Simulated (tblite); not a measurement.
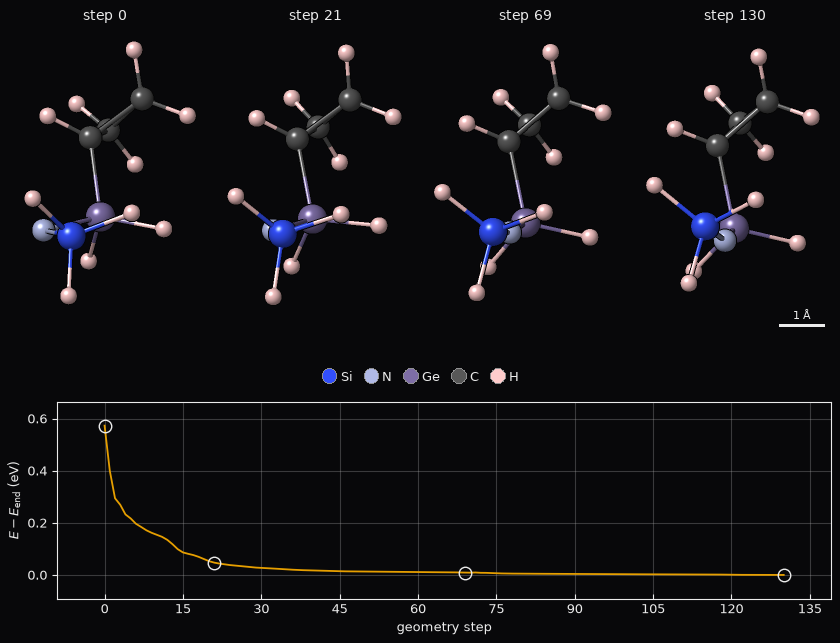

Frames of a relaxation of C$_{3}$H$_{10}$GeNSi (multiplicity 2), marked on the history of the run. The picture is a ball-and-stick view, seen from a free direction.

The calculation used tblite, GFN2-xTB geometry optimisation, gas phase. 

**Describe the path.**

The energy falls by 0.573 eV in 130 geometry steps. The largest move after the best rigid fit is that of the N atom, 1.20 Å. Largest moves by element: N 1.20 Å, H 1.19 Å, Ge 0.39 Å, Si 0.26 Å, C 0.24 Å. Near-neighbour distances that change, for instance: N–Si 1.780 → 1.687 Å, Ge–N 1.836 → 1.755 Å, Ge–H 1.562 → 1.513 Å, C–Ge 1.937 → 1.972 Å. Among the angles between lasting bonds that change: Si–N–Ge 114.2° → 158.0°, N–Si–H 113.9° → 106.9°, N–Ge–H 113.4° → 108.1°. Among other motions, torsion angles change about Ge–N by about 115°, N–Si by about 105°, C–Ge by about 40°. The run took 0.78 s on 1 thread of Arm Neoverse V2, on a shared host. From step 0 to 21: an H atom moves most (0.52 Å), energy −0.526 eV. From step 21 to 69: the N atom moves most (0.62 Å), energy −0.038 eV. From step 69 to 130: an H atom moves most (0.37 Å), energy −0.009 eV.

| step | E − E(0), eV |
| --- | --- |
| 0 | 0.0000 |
| 1 | -0.1732 |
| 2 | -0.2787 |
| 3 | -0.3037 |
| 4 | -0.3407 |
| 5 | -0.3562 |
| 6 | -0.3765 |
| 7 | -0.3887 |
| 8 | -0.4015 |
| 9 | -0.4111 |
| 10 | -0.4189 |
| 16 | -0.4919 |
| 23 | -0.5324 |
| 29 | -0.5447 |
| 35 | -0.5518 |
| 42 | -0.5568 |
| 48 | -0.5595 |
| 54 | -0.5610 |
| 61 | -0.5620 |
| 67 | -0.5630 |
| 73 | -0.5649 |
| 79 | -0.5678 |
| 86 | -0.5687 |
| 92 | -0.5690 |
| 98 | -0.5699 |
| 105 | -0.5705 |
| 111 | -0.5708 |
| 117 | -0.5712 |
| 124 | -0.5726 |
| 130 | -0.5729 |
